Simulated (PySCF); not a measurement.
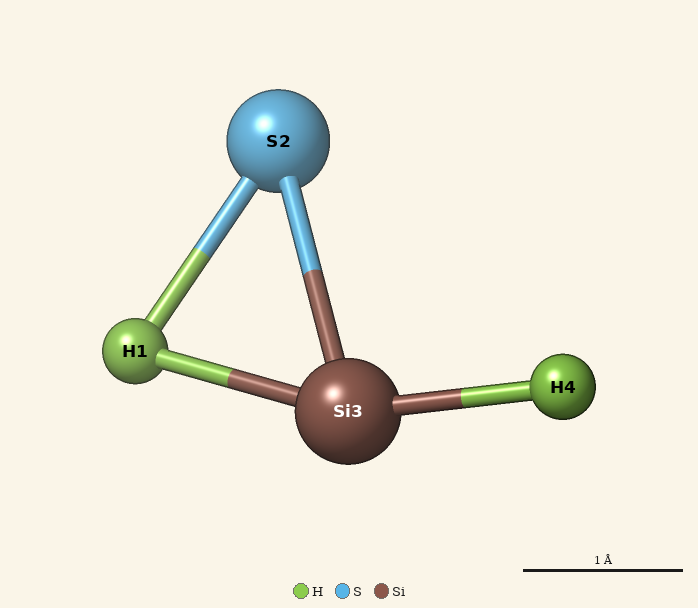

Simulated data, not a measurement (program: PySCF).

The view is orthographic, and the bar gives the scale. Geometry: start.

Reconstruct the coordinates (Å) as seen: x to the right, y up, z towards the viewer, origin at the mean of the atomic positions.

```xyz
4
H2SSi
H   -1.24  -0.18  -0.47
S   -0.33   1.15  -0.82
Si   0.11  -0.56   0.37
H    1.46  -0.41   0.92
```

The PBE0-D4/def2-SVP run behind this (4 atoms in its input) took 7.9 s (wall time) on 4 threads of AMD EPYC 7B13. The host was shared with other jobs, which can slow a run.
